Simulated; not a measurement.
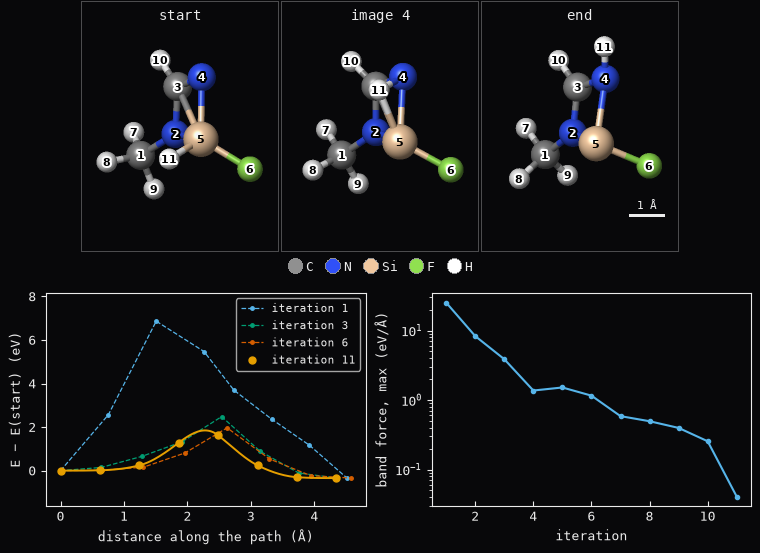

NEB run on C₂H₅FN₂Si. Images are numbered from 0 (start) to 7 (end). The plot follows the band through its iterations. Style: ball-and-stick. Shown from a free direction.

Level of theory: RKS PBE-D4/cc-pVDZ. Run with 6 movable images; no climbing image; force threshold 0.05 eV/Å; iteration limit 60; starting path through a guess of the saddle point.

Q: Judge this run.

A: The run is converged, with reservations. The band converged in 11 iterations. The largest component of the band force went from 25 to 0.041 eV/Å. No image climbed, so unless symmetry puts the highest image on the saddle point, the true maximum along this path can be higher. The first iteration put the highest image at 6.87 eV. The energy climbs by 1.62 eV to image 4 and then falls by 1.96 eV, so the end point sits at −0.34 eV.

The PBE-D4/cc-pVDZ path search behind this (11 atoms in its input) took 3 min (wall time) on 2 threads of Arm Neoverse V1, with a peak memory of 0.16 GiB. The host was shared with other jobs. The program was a development build.
